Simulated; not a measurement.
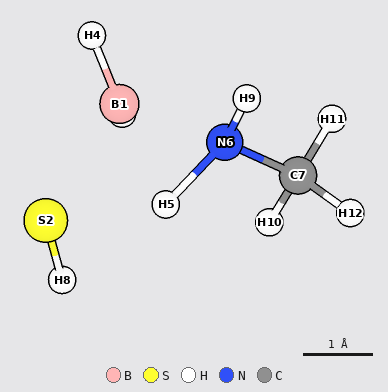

CH8BNS (coarse preliminary run), before the saddle-point search. The picture is a ball-and-stick view, seen face on.

The reaction that was planned forms B1–N6, S2–H5 and breaks B1–S2, H5–N6 (atoms numbered from 1 in input order).

Theory: RKS PBE0-D4/def2-SVP.

Input file:
```yaml
crystal:
  periodic: [false, false, false]
  atoms:
    - {symbol: B, position_ang: [-1.212495, -0.652676, -0.129720]}
    - {symbol: S, position_ang: [-0.675414, -1.388617, 1.877828]}
    - {symbol: H, position_ang: [-0.791562, -1.415789, -0.963916]}
    - {symbol: H, position_ang: [-2.359491, -0.289112, -0.074179]}
    - {symbol: H, position_ang: [0.033174, 0.142630, 1.265779]}
    - {symbol: N, position_ang: [-0.095759, 0.746480, 0.080244]}
    - {symbol: C, position_ang: [1.088084, 0.828949, -0.752893]}
    - {symbol: H, position_ang: [0.388356, -2.119084, 1.475168]}
    - {symbol: H, position_ang: [-0.598403, 1.629957, 0.153369]}
    - {symbol: H, position_ang: [1.578730, -0.154068, -0.783003]}
    - {symbol: H, position_ang: [0.834880, 1.108039, -1.788369]}
    - {symbol: H, position_ang: [1.809900, 1.563191, -0.360309]}
basis:
  gaussian: {orbitals: def2-SVP}
hamiltonian: {xc: pbe0, dispersion: d4}
saddle:
  f_tol: 0.04
  max_steps: 70
  order_check: false
  mode_guess:
    - [0.3759, 1.1101, -0.7941]
    - [0.6384, 0.5193, 0.5696]
    - [0.0000, 0.0000, 0.0000]
    - [0.0000, 0.0000, 0.0000]
    - [-0.2983, -1.3049, 1.2279]
    - [-0.7160, -0.3245, -1.0034]
    - [0.0000, 0.0000, 0.0000]
    - [0.0000, 0.0000, 0.0000]
    - [0.0000, 0.0000, 0.0000]
    - [0.0000, 0.0000, 0.0000]
    - [0.0000, 0.0000, 0.0000]
    - [0.0000, 0.0000, 0.0000]
```

Where does the saddle-point search end?

Answer. The search converged after 16 steps with a largest force component of 0.011 eV/Å and a curvature of −6.50 eV/Å² along the mode that it followed. The atom that moves furthest after the best rigid fit is H5 (0.26 Å). By element the largest moves are H 0.26 Å, B 0.22 Å, N 0.10 Å, S 0.09 Å, C 0.06 Å. Among the contacts that change: S2–H5 1.795 → 1.485 Å, B1–N6 1.802 → 1.514 Å, H5–N6 1.337 → 1.558 Å, B1–H4 1.205 → 1.211 Å. New bonds form: S2–H5 (1.79 → 1.49 Å). Among the angles between lasting bonds that change: H3–B1–H4 123.7° → 119.0°.

Final geometry:

```xyz
12

B    -1.1180   -0.4586   -0.1530
S    -0.6189   -1.3810    1.8052
H    -0.8066   -1.3012   -0.9666
H    -2.2915   -0.2085    0.0136
H    -0.0741   -0.0684    1.3728
N    -0.1731    0.7104    0.0274
C     1.0516    0.7814   -0.7436
H     0.4789   -2.0513    1.3920
H    -0.6395    1.6107    0.0971
H     1.6145   -0.1586   -0.6301
H     0.8783    0.9253   -1.8258
H     1.6983    1.5997   -0.3890
```

The end point in the same view:

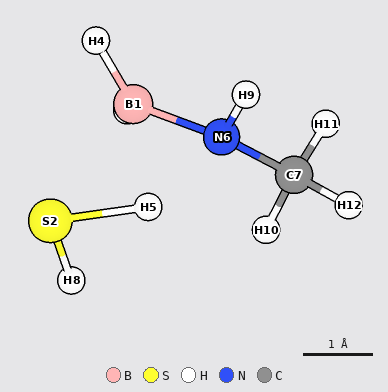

Timing: the run behind this (12 atoms in its input) took 57 s of wall time on 4 threads (processor not recorded). The program was a development build.
